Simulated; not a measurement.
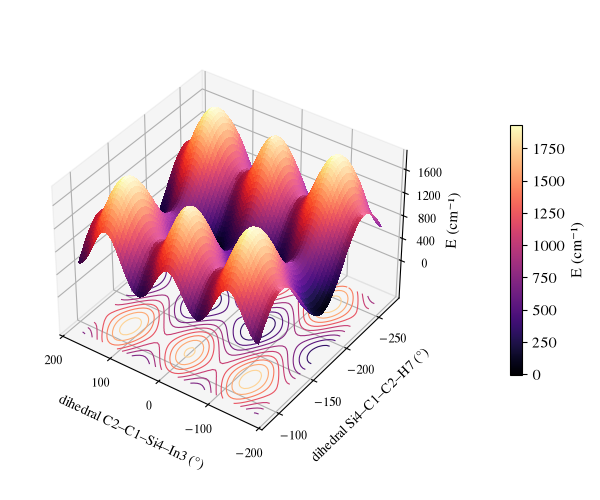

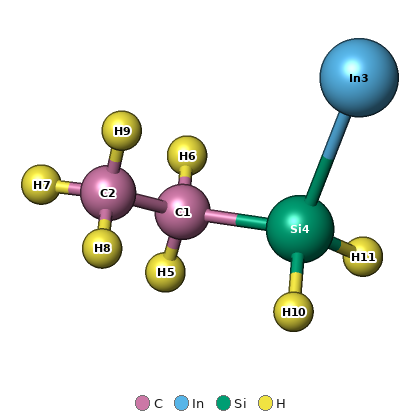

Energy landscape of C₂H₇InSi. 
- The first coordinate is: dihedral C2–C1–Si4–In3; the second: dihedral Si4–C1–C2–H7.
- Nothing is relaxed (all other coordinates rigid).
- The scan uses a 15 × 15 grid.
- Points are written as (first, second).
- All energies are given in cm⁻¹ relative to the lowest grid point.
- Computed with an electronic-structure code, RKS B3LYP-D4/def2-SVP.

In the figure: a relief with its contours projected below. Between grid points the surface is interpolated. The second picture is the structure at the lowest point.

Where are the wells?

The lowest grid point is at (−60°, −179.0°). The energy also falls towards the edge at (60°, −89.0°) (452 cm⁻¹ above the lowest) and (−60°, −89.0°) (500 cm⁻¹ above the lowest), where a further well may lie outside the range. There are further wells near (60°, −179.0°) (11 cm⁻¹ above the lowest at that grid point); (−180°, −179.0°) (67 cm⁻¹ above the lowest at that grid point). The highest grid point, (132°, −243.3°), lies 1871 cm⁻¹ above the lowest. On the interpolated surface the easiest way out of the lowest well to the well at (60°, −179.0°) passes a barrier of about 490 cm⁻¹. Round the minimum the two coordinates are weakly coupled (coupling −0.14 in units of the two stiffnesses).

Grid values (cm⁻¹):

| dihedral Si4–C1–C2–H7 ↓, dihedral C2–C1–Si4–In3 → | −180 | −156 | −132 | −108 | −84 | −60 | −36 | −12 | 12 | 36 | 60 | 84 | 108 | 132 | 156 |
| --- | --- | --- | --- | --- | --- | --- | --- | --- | --- | --- | --- | --- | --- | --- | --- |
| −89.0 | 570 | 811 | 1204 | 1166 | 743 | 500 | 737 | 1089 | 1015 | 629 | 452 | 766 | 1233 | 1259 | 837 |
| −101.9 | 915 | 1166 | 1586 | 1548 | 1086 | 818 | 1077 | 1500 | 1444 | 1005 | 784 | 1093 | 1589 | 1638 | 1202 |
| −114.7 | 1128 | 1379 | 1824 | 1803 | 1315 | 1002 | 1249 | 1724 | 1731 | 1269 | 999 | 1280 | 1785 | 1862 | 1431 |
| −127.6 | 1112 | 1352 | 1812 | 1818 | 1325 | 971 | 1175 | 1662 | 1746 | 1306 | 1002 | 1240 | 1732 | 1831 | 1421 |
| −140.4 | 874 | 1097 | 1554 | 1587 | 1112 | 736 | 888 | 1341 | 1479 | 1100 | 792 | 992 | 1452 | 1561 | 1177 |
| −153.3 | 521 | 728 | 1164 | 1214 | 773 | 401 | 514 | 907 | 1051 | 740 | 465 | 650 | 1071 | 1169 | 809 |
| −166.1 | 207 | 408 | 814 | 861 | 456 | 115 | 216 | 548 | 652 | 385 | 162 | 361 | 756 | 828 | 478 |
| −179.0 | 67 | 273 | 654 | 677 | 296 | 0 | 122 | 414 | 453 | 187 | 11 | 249 | 644 | 683 | 323 |
| −191.9 | 159 | 379 | 752 | 742 | 359 | 103 | 273 | 564 | 536 | 232 | 79 | 360 | 779 | 797 | 412 |
| −204.7 | 444 | 681 | 1066 | 1030 | 619 | 379 | 602 | 934 | 865 | 501 | 337 | 648 | 1104 | 1122 | 706 |
| −217.6 | 801 | 1051 | 1460 | 1417 | 966 | 710 | 967 | 1368 | 1301 | 877 | 675 | 991 | 1480 | 1518 | 1081 |
| −230.4 | 1074 | 1327 | 1764 | 1733 | 1249 | 953 | 1209 | 1672 | 1655 | 1196 | 943 | 1239 | 1744 | 1810 | 1373 |
| −243.3 | 1141 | 1387 | 1843 | 1837 | 1341 | 1000 | 1222 | 1710 | 1770 | 1318 | 1023 | 1278 | 1779 | 1871 | 1450 |
| −256.1 | 973 | 1202 | 1662 | 1685 | 1200 | 828 | 999 | 1467 | 1592 | 1190 | 880 | 1093 | 1566 | 1674 | 1280 |
| −269.0 | 645 | 857 | 1301 | 1346 | 891 | 515 | 639 | 1054 | 1201 | 868 | 580 | 767 | 1201 | 1306 | 939 |

The input of one point:

```yaml
crystal:
  periodic: [false, false, false]
  atoms:
    - { symbol: C, position_ang: [-0.413433, 0.589983, -0.29538] }
    - { symbol: C, position_ang: [-1.016417, 0.05291, 1.008196] }
    - { symbol: In, position_ang: [3.206874, -0.495207, 0.903325] }
    - { symbol: Si, position_ang: [1.084794, -0.42929, -0.93427] }
    - { symbol: H, position_ang: [-1.183453, 0.617429, -1.08643] }
    - { symbol: H, position_ang: [-0.083713, 1.635732, -0.1595] }
    - { symbol: H, position_ang: [-1.884566, 0.646703, 1.341028] }
    - { symbol: H, position_ang: [-1.357615, -0.990162, 0.897037] }
    - { symbol: H, position_ang: [-0.282577, 0.065129, 1.833964] }
    - { symbol: H, position_ang: [0.566937, -1.816012, -1.231261] }
    - { symbol: H, position_ang: [1.462321, 0.131525, -2.282196] }
basis:
  gaussian: { orbitals: def2-SVP }
hamiltonian:
  xc: { name: B3LYP }
  dispersion: d4
output:
  forces: true
```

Each point was launched as `dft run input.yaml --threads 1 --pin off --max-ram 2560MiB --backend cpu --events-out ev --progress --plain --runs-dir out`. Time for the 225 points that were run: 30 min on 1 thread of Intel(R) Xeon(R) Platinum 8259CL CPU @ 2.50GHz (Skylake/Cascade Lake) (shared host).
